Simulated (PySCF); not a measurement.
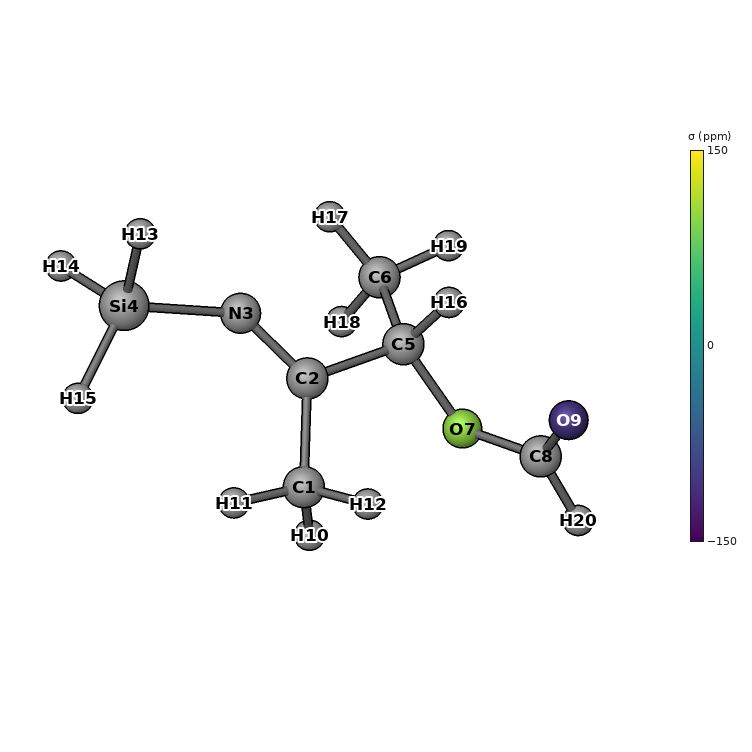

Atoms are coloured by their isotropic NMR shieldings (O only, the others grey). Computed geometry: GFN2-xTB optimisation. No frequency run is at hand to confirm it as a minimum. Level of theory: GIAO PBE0/pcSseg-1 NMR shielding, non-relativistic, gas phase (PySCF 2.14.0).

List the isotropic NMR shieldings of the O atoms.

```csv
atom,σ (ppm)
O7,100.6
O9,−103.4
```

The geometry is semi-empirical. Around Si such bond lengths and angles can be off by a tenth of an ångström or more and by several degrees, and values that hang on the shape move with them.

Run time: the PBE0/pcSseg-1 NMR shielding run behind this (20 atoms in its input) took 36 s on one thread of Arm Neoverse V2, with a peak memory of 0.96 GiB. The host was shared with other jobs.
